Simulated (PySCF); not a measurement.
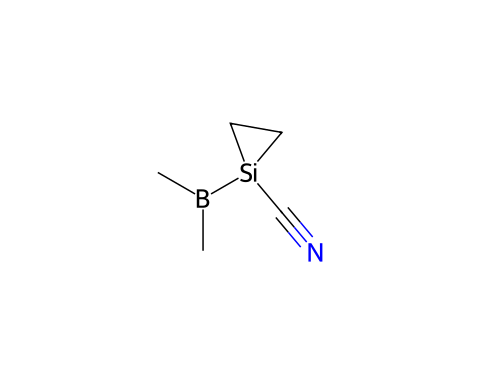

Structural formula above. The computed structure is the end point of a GFN2-xTB optimisation. No frequency run is at hand to confirm it as a minimum.

What does the molecule look like in three dimensions?

The molecule is C₅H₁₀BNSi. As SMILES it reads `CB(C)[Si]1(C#N)CC1`. Independent rings (smallest set): 1 of 3 members. Among its groups: nitrile. Coordination, clear cases only: 2 C tetrahedral; 1 B trigonal planar; 1 C linear.

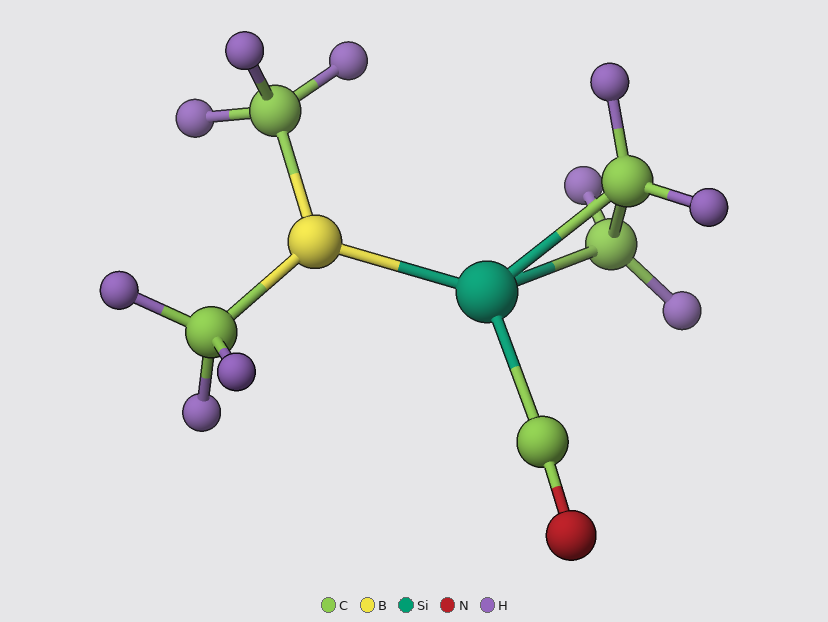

The TDDFT wB97X-D/def2-SVPD run behind this (18 atoms in its input) took 2.1 min of wall time on one thread of Arm Neoverse N1, with a peak memory of 1 GiB. The host was shared, so the time is rough.
